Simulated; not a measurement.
# STM images of W(111)

Constant-current images of W(111), simulated with r²SCAN, 18 × 18 k-points in the plane, at a sample bias of −1 V and +1 V. Heights count from the topmost atom.

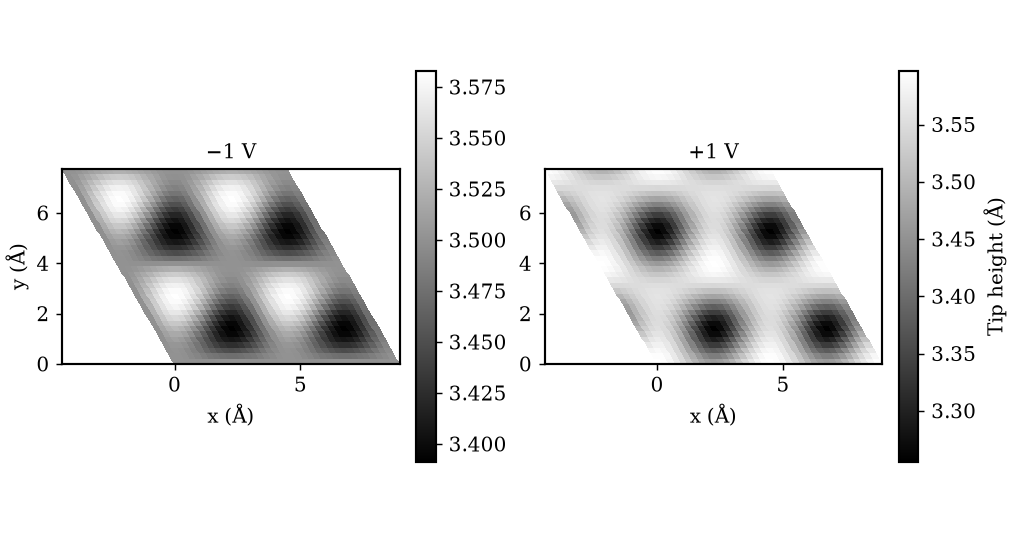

At −1 V, where electrons tunnel out of filled states of the sample, the tip stands highest over a W atom that lies 0.7 Å below the topmost atom, and its height varies by 0.19 Å. At +1 V, where electrons tunnel into empty states of the sample, the tip stands highest over a W atom of the outermost layer, and its height varies by 0.34 Å. The images rest on the density of states at the tip's centre (Tersoff–Hamann), without a real tip's shape or forces.

The run (SCF and DOS, r2SCAN, W, 10 atoms, k-mesh 18×18×1, cutoff 500 eV) took 77 s on 4 threads of Intel Xeon Platinum 8488C (Sapphire Rapids), shared host.
